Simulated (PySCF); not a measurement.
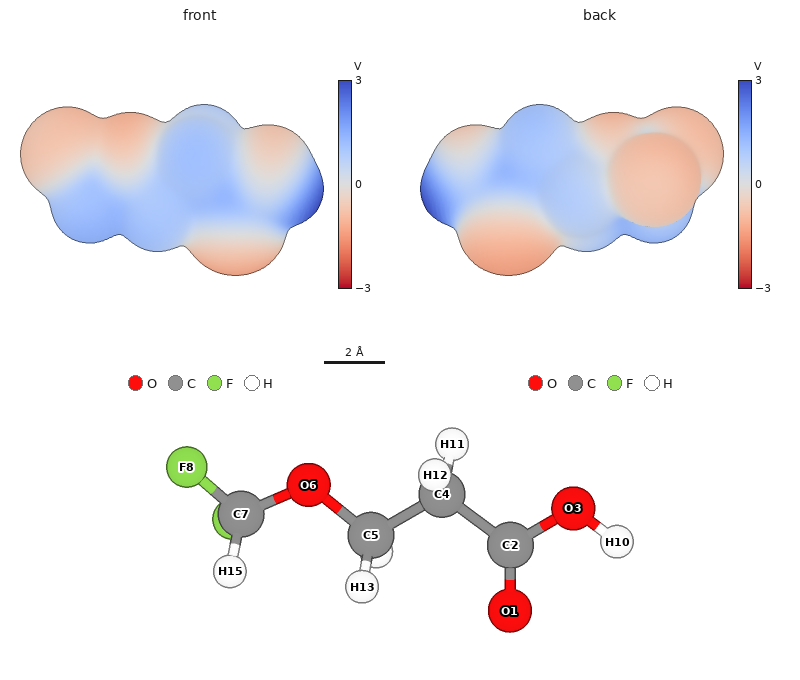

Figure 1: C4H6F2O3 (SMILES O=C(O)CCOC(F)F). The electrostatic potential painted on the density surface at 0.002 e/bohr³, seen from the front and from behind; red is negative and blue positive. The bare structure is drawn below in the same view.

Geometry: GFN2-xTB.

Level of theory: PBE0/pcSseg-1, SCF density, gas phase, non-relativistic (PySCF).

```yaml
atoms:
  - { symbol: O, position_ang: [2.4572, 0.8397, 0.5593] }
  - { symbol: C, position_ang: [2.1039, 0.1563, -0.3617] }
  - { symbol: O, position_ang: [2.9380, -0.2748, -1.3107] }
  - { symbol: C, position_ang: [0.6941, -0.3212, -0.6085] }
  - { symbol: C, position_ang: [-0.2409, 0.1158, 0.5095] }
  - { symbol: O, position_ang: [-1.5574, -0.3066, 0.1604] }
  - { symbol: C, position_ang: [-2.5086, 0.0400, 1.0461] }
  - { symbol: F, position_ang: [-3.7062, -0.2010, 0.5013] }
  - { symbol: F, position_ang: [-2.4482, -0.7188, 2.1762] }
  - { symbol: H, position_ang: [3.8420, 0.0354, -1.1401] }
  - { symbol: H, position_ang: [0.6964, -1.4080, -0.6995] }
  - { symbol: H, position_ang: [0.3492, 0.0818, -1.5623] }
  - { symbol: H, position_ang: [-0.2163, 1.2077, 0.6213] }
  - { symbol: H, position_ang: [0.0620, -0.3374, 1.4604] }
  - { symbol: H, position_ang: [-2.4696, 1.0991, 1.3746] }
```

**Which sites attract a positive test charge, and which a negative one?**

A positive charge is drawn to the negative regions and a negative charge to the positive ones. The most negative region (about −1.3 V, or −30 kcal/mol for a unit charge) lies over O1, the most positive (about +2.9 V, or +67 kcal/mol for a unit charge) over H10. O1 is a likely acceptor of a hydrogen bond.

The PBE0/pcSseg-1 NMR shielding run behind this (15 atoms in its input) took 81 s of wall time on one thread of Intel Xeon at 2.5 GHz, with a peak memory of 0.78 GiB. The host was shared, so the time is rough.
